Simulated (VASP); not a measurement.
## Run report: AlFe, workfunction calculation (part 1 of 2)

- system: AlFe (slab, 8 atoms in the cell)
- method: Kohn-Sham DFT of a periodic cell, PBE, VASP PAW PBE potentials, recommended, no spin polarisation (VASP 6.6.1)

The run did not end well.

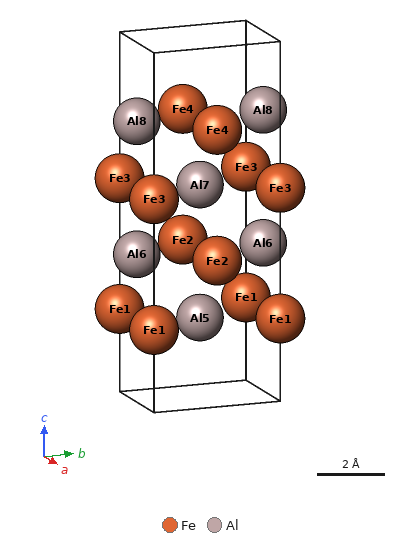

*The structure as given in the input (spheres-only view of the cell of the calculation, seen slightly off an axis; atoms are numbered from 1 in the order of the input). An atom can appear more than once, as a periodic image.*

**Outcome**

```json
{"quantity": "outcome", "value": "not converged"}
{"quantity": "electrons treated", "value": "44"}
{"quantity": "free energy", "value": "−47.0996 eV"}
{"quantity": "gap on the k-point mesh", "value": "none (metallic)"}
{"quantity": "largest force (length of the vector)", "value": "0.016 eV/Å"}
{"quantity": "hardware", "value": "2 threads of Intel Xeon (Sapphire Rapids), 192 GiB of memory available, shared host"}
{"quantity": "wall time", "value": "6.2 min (CPU time 12 min)"}
{"quantity": "peak memory", "value": "0.3 GiB"}
```

**Diagnosis**

The run did not converge. Its last values are not results.

**INCAR**
```
SYSTEM = AlFe
ALGO = Fast ; DIPOL = 0.5 0.5 0.500
EDIFF = 1E-7 ; ENCUT = 520
GGA = PE ; IDIPOL = 3
ISIF = 2 ; ISMEAR = 1
KPAR = 2 ; LASPH = .True.
LCHARG = .True. ; LDIPOL = .True.
LREAL = .False. ; LVACPOTAV = .True.
LVHAR = .True. ; LWAVE = .False.
NELM = 150 ; PREC = Accurate
SIGMA = 0.1
```

**KPOINTS**
```
k-points
0
Gamma
  13 10 1
  0 0 0
```

**POSCAR**
```
AlFe                                    
1.0
    2.8682400000      0.0000000000      0.0000000000
    0.0000000000      4.0563038900      0.0000000000
    0.0000000000      0.0000000000     11.0844055900
  Fe              Al            
     4     4
Direct
     0.0000000000000000    0.0000000000000000    0.2298465124839694
     0.0000000000000000    0.5000000000000000    0.4066794162905666
     0.0000000000000000    0.0000000000000000    0.5933296937094339
     0.0000000000000000    0.5000000000000000    0.7701534875160305
     0.5000000000000000    0.5000000000000000    0.2192166925112962
     0.5000000000000000    0.0000000000000000    0.4110412409129611
     0.5000000000000000    0.5000000000000000    0.5889678690870395
     0.5000000000000000    0.0000000000000000    0.7807833074887038
```

Run as:
```bash
cat potpaw_PBE.64/Fe/POTCAR potpaw_PBE.64/Al/POTCAR > POTCAR
mpirun -np 2 vasp_std > vasp.out
```

**OSZICAR**
```
N       E                     dE             d eps       ncg     rms          rms(c)
DAV:   1     0.305992536114E+03    0.30599E+03   -0.17790E+04  2268   0.163E+03
DAV:   2    -0.256347058927E+02   -0.33163E+03   -0.32388E+03  2268   0.382E+02
DAV:   3    -0.541294442076E+02   -0.28495E+02   -0.26205E+02  3175   0.124E+02
DAV:   4    -0.562097497979E+02   -0.20803E+01   -0.19996E+01  3389   0.353E+01
DAV:   5    -0.562709653142E+02   -0.61216E-01   -0.60483E-01  3378   0.530E+00    0.276E+01
RMM:   6    -0.808915368534E+02   -0.24621E+02   -0.29723E+02  2862   0.191E+02    0.838E+01
RMM:   7    -0.566235008522E+02    0.24268E+02   -0.78695E+01  2339   0.104E+02    0.257E+01
RMM:   8    -0.463158618814E+02    0.10308E+02   -0.35544E+01  2285   0.754E+01    0.477E+00
RMM:   9    -0.472836757693E+02   -0.96781E+00   -0.11831E+01  2679   0.124E+01    0.909E+00
RMM:  10    -0.476663867660E+02   -0.38271E+00   -0.25445E+00  2549   0.146E+01    0.116E+01
[... 130 further cycles ...]
RMM: 141    -0.470995952160E+02    0.41703E-06   -0.24354E-06   561   0.608E-04    0.307E-02
RMM: 142    -0.470995986885E+02   -0.34725E-05   -0.18776E-06  1183   0.134E-03    0.303E-02
RMM: 143    -0.470995989880E+02   -0.29950E-06   -0.20541E-06   955   0.806E-04    0.304E-02
RMM: 144    -0.470995991422E+02   -0.15414E-06   -0.18151E-06   671   0.655E-04    0.306E-02
RMM: 145    -0.470996001314E+02   -0.98923E-06   -0.18119E-06   539   0.582E-04    0.306E-02
RMM: 146    -0.470996124315E+02   -0.12300E-04   -0.32211E-06  2686   0.116E-02    0.318E-02
RMM: 147    -0.470996189881E+02   -0.65567E-05   -0.22753E-06  1772   0.431E-03    0.352E-02
RMM: 148    -0.470996300957E+02   -0.11108E-04   -0.22768E-06  2042   0.699E-03    0.351E-02
RMM: 149    -0.470996204920E+02    0.96037E-05   -0.17411E-06  1235   0.241E-03    0.354E-02
RMM: 150    -0.470996186595E+02    0.18325E-05   -0.16569E-06  1220   0.218E-03
   1 F= -.47099619E+02 E0= -.47098409E+02  d E =-.362983E-02
```

**Parts of OUTCAR**
```
SYSTEM = AlFe
   EDIFF = 1E-7
   ENCUT = 520
   GGA = PE
   ISIF = 2
   ISMEAR = 1
   LASPH = .True.
   LREAL = .False.
   NELM = 150
   PREC = Accurate

 ion  position               nearest neighbor table
   1  0.000  0.000  0.230-   6 2.47   6 2.47   5 2.49   5 2.49   5 2.49   5 2.49   2 2.82   2 2.82

   2  0.000  0.500  0.407-   7 2.48   7 2.48   6 2.48   6 2.48   6 2.48   6 2.48   5 2.52   5 2.52
                             1 2.82   1 2.82   3 2.90   3 2.90
   3  0.000  0.000  0.593-   6 2.48   6 2.48   7 2.48   7 2.48   7 2.48   7 2.48   8 2.52   8 2.52
                             4 2.82   4 2.82   2 2.90   2 2.90
   4  0.000  0.500  0.770-   7 2.47   7 2.47   8 2.49   8 2.49   8 2.49   8 2.49   3 2.82   3 2.82

   5  0.500  0.500  0.219-   1 2.49   1 2.49   1 2.49   1 2.49   2 2.52   2 2.52   6 2.94   6 2.94

   6  0.500  0.000  0.411-   1 2.47   1 2.47   3 2.48   3 2.48   2 2.48   2 2.48   2 2.48   2 2.48
                             7 2.83   7 2.83   5 2.94   5 2.94
   7  0.500  0.500  0.589-   4 2.47   4 2.47   2 2.48   2 2.48   3 2.48   3 2.48   3 2.48   3 2.48
                             6 2.83   6 2.83   8 2.94   8 2.94
   8  0.500  0.000  0.781-   4 2.49   4 2.49   4 2.49   4 2.49   3 2.52   3 2.52   7 2.94   7 2.94

  LATTYP: Found a simple orthorhombic cell.
 ALAT       =     2.8682400000
 B/A-ratio  =     1.4142135560
 C/A-ratio  =     3.8645321138

  Lattice vectors:

 A1 = (   2.8682400000,   0.0000000000,   0.0000000000)
 A2 = (   0.0000000000,   4.0563038900,   0.0000000000)
 A3 = (   0.0000000000,   0.0000000000,  11.0844055900)

Analysis of symmetry for initial positions (statically):
=====================================================================
 Subroutine PRICEL returns:
 Original cell was already a primitive cell.

 Routine SETGRP: Setting up the symmetry group for a
 simple orthorhombic supercell.

 Subroutine GETGRP returns: Found  8 space group operations
 (whereof  4 operations were pure point group operations)
 out of a pool of  8 trial point group operations.

The static configuration has the point symmetry C_2v.
 The point group associated with its full space group is D_2h.

Analysis of symmetry for dynamics (positions and initial velocities):
=====================================================================
 Subroutine PRICEL returns:
 Original cell was already a primitive cell.

 Routine SETGRP: Setting up the symmetry group for a
 simple orthorhombic supercell.

 Subroutine GETGRP returns: Found  8 space group operations
 (whereof  4 operations were pure point group operations)
 out of a pool of  8 trial point group operations.

The dynamic configuration has the point symmetry C_2v.
 The point group associated with its full space group is D_2h.

 Subroutine INISYM returns: Found  8 space group operations
 (whereof  4 operations are pure point group operations),
 and found     1 'primitive' translations

----------------------------------------------------------------------------------------

                                     Primitive cell

  volume of cell :     128.9610

  direct lattice vectors                    reciprocal lattice vectors
     2.868240000  0.000000000  0.000000000     0.348645859  0.000000000  0.000000000
     0.000000000  4.056303890  0.000000000     0.000000000  0.246529853  0.000000000
     0.000000000  0.000000000 11.084405590     0.000000000  0.000000000  0.090216836

  length of vectors
     2.868240000  4.056303890 11.084405590     0.348645859  0.246529853  0.090216836

  position of ions in fractional coordinates (direct lattice)
     0.000000000  0.000000000  0.229846512
     0.000000000  0.500000000  0.406679416
     0.000000000  0.000000000  0.593329694
     0.000000000  0.500000000  0.770153488
     0.500000000  0.500000000  0.219216693
     0.500000000  0.000000000  0.411041241
     0.500000000  0.500000000  0.588967869
     0.500000000  0.000000000  0.780783307

  ion indices of the primitive-cell ions
   primitive index   ion index
                 1           1
                 2           2
                 3           3
                 4           4
                 5           5
                 6           6
                 7           7
                 8           8

----------------------------------------------------------------------------------------

 KPOINTS: k-points

Automatic generation of k-mesh.
 Grid dimensions read from file:
 generate k-points for:   13   10    1

 Generating k-lattice:

  Cartesian coordinates                     Fractional coordinates (reciprocal lattice)
     0.026818912  0.000000000  0.000000000     0.076923077  0.000000000  0.000000000
     0.000000000  0.024652985  0.000000000     0.000000000  0.100000000  0.000000000
     0.000000000  0.000000000  0.090216836     0.000000000  0.000000000  1.000000000

  Length of vectors
     0.026818912  0.024652985  0.090216836

  Shift w.r.t. Gamma in fractional coordinates (k-lattice)
     0.000000000  0.000000000  0.000000000

 Subroutine IBZKPT returns following result:
 ===========================================

 Found     42 irreducible k-points:

 Following reciprocal coordinates:
            Coordinates               Weight
  0.000000  0.000000  0.000000      1.000000
  0.076923  0.000000  0.000000      2.000000
  0.153846  0.000000  0.000000      2.000000
  0.230769  0.000000  0.000000      2.000000
  0.307692  0.000000  0.000000      2.000000
  0.384615  0.000000  0.000000      2.000000
  0.461538  0.000000  0.000000      2.000000
  0.000000  0.100000  0.000000      2.000000
  0.076923  0.100000  0.000000      4.000000
  0.153846  0.100000  0.000000      4.000000
  0.230769  0.100000  0.000000      4.000000
  0.307692  0.100000  0.000000      4.000000
  0.384615  0.100000  0.000000      4.000000
  0.461538  0.100000  0.000000      4.000000
  0.000000  0.200000  0.000000      2.000000
  0.076923  0.200000  0.000000      4.000000
  0.153846  0.200000  0.000000      4.000000
  0.230769  0.200000  0.000000      4.000000
  0.307692  0.200000  0.000000      4.000000
  0.384615  0.200000  0.000000      4.000000
  0.461538  0.200000  0.000000      4.000000
  0.000000  0.300000  0.000000      2.000000
  0.076923  0.300000  0.000000      4.000000
  0.153846  0.300000  0.000000      4.000000
 [... further k-points ...]
```
